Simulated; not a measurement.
# NHO$_{2}$: single-point calculation

NHO$_{2}$, computed with HSE06/def2-SVP, RKS, dispersion D4.

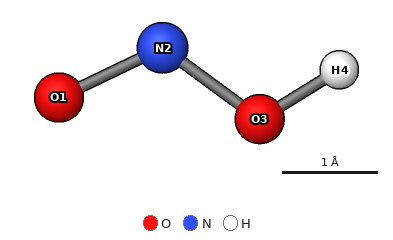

**Figure 1.** The structure (ball-and-stick view, seen on its broad side; atoms are numbered from 1 in the order of the input). Bond lengths as drawn: H–O 0.99 Å and N–O 1.21 to 1.28 Å.

Input file:
```yaml
crystal:
  periodic: [false, false, false]
  atoms:
    - symbol: O
      position_ang: [-0.899880, -0.129510, -0.312310]
    - symbol: "N"
      position_ang: [-0.195980, -0.237950, 0.666440]
    - symbol: O
      position_ang: [-0.725760, -0.679190, 1.745730]
    - symbol: H
      position_ang: [-0.072710, -0.730540, 2.483170]
basis:
  gaussian:
    orbitals: def2-SVP
    ghost_atoms: [{symbol: N, position_ang: [0.229400, 0.619630, -1.970280]}, {symbol: O, position_ang: [1.262050, 0.779590, -1.638050]}]
hamiltonian:
  xc: {name: HSE06}
  dispersion: d4
```

Run on 1 thread of Intel Xeon @ 2.50GHz (Skylake/Cascade Lake), 189 GiB of memory available, shared host.

Launch command:
```bash
dft run input.yaml --threads 1 --pin off --max-ram 2610MiB --events-out events.jsonl --progress --plain --runs-dir runs
```

Output:
```
Functional definition: HSE06
  name "HSE06"
  parameter a = 0.25
  parameter omega = 0.11/bohr
  exchange = pbe_x - a*pbe_x_sr(omega) + a*exact_x_sr(omega)
  correlation = pbe_c
727 factors; their error is unknown
58 factors; integrals over basis functions are off by at most 3.5e-6 eV
mean field evaluation 1: about -5584.1981 eV, gradient 3.9e1 eV
mean field evaluation 2: about -5577.7165 eV, gradient 7.2e1 eV
mean field evaluation 4: about -5586.6524 eV, gradient 5.6e0 eV
mean field evaluation 8: about -5586.7104 eV, gradient 3.1e-2 eV
mean field -5586.71887211 eV, -205.3081317360 hartree, gradient 3.9e-5 eV, S^2 0.000000; 0 other end points of the search recorded, 0 dependent functions left out
reference -5586.71888815 eV, -205.3081323254 hartree; 12, 12 occupied and 63, 63 virtual orbitals, 727 factors
Total energy: -5586.74280581 eV, -205.3090112834 hartree
```

Key numbers:

| quantity | value |
| --- | --- |
| outcome | converged |
| total energy | −205.309011 hartree |
| SCF energy | −205.308132 hartree |
| dispersion energy | −0.000879 hartree |
| basis functions | 75 |
| SCF solution under orbital rotations | stable |
| wall time | 2.2 s |
| peak memory | 0.12 GiB |
